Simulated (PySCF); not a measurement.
```xyz
11
charge 0, multiplicity 1
C    -1.2274   -0.9524    1.2400
O    -0.9912   -0.4946   -0.1021
C    -0.0193   -1.2226   -0.7640
C     1.4429   -0.9262   -0.3255
O     2.4022   -1.4738   -0.8097
H    -0.2370   -1.3537    1.6693
H    -1.8709   -1.9010    1.3142
H    -1.5123   -0.1147    1.8875
H    -0.2665   -0.9283   -1.8227
H    -0.1714   -2.3288   -0.6276
H     1.7260   -0.2949    0.5819
```

Geometry: a frame of a GFN2-xTB molecular-dynamics simulation, not a minimum.

What structure does this define?

It has 11 atoms: 3 carbon, 6 hydrogen and 2 oxygen (C₃H₆O₂). As SMILES it reads `COCC=O`. It has no ring. Among its groups: ether, aldehyde. Coordination: 2 C tetrahedral; 1 O bent; 1 C trigonal planar.

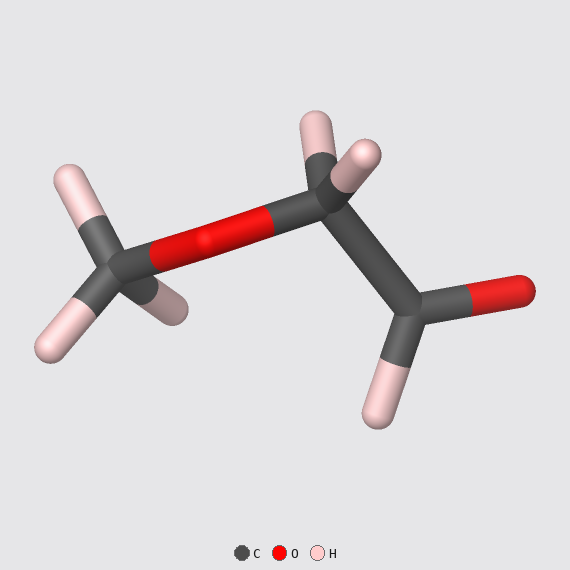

Timing: the TDDFT PBE0/def2-SVPD run behind this (11 atoms in its input) took 11 s of wall time on one thread of Intel Xeon Platinum 8375C, with a peak memory of 0.63 GiB. The host was shared, so the time is rough.
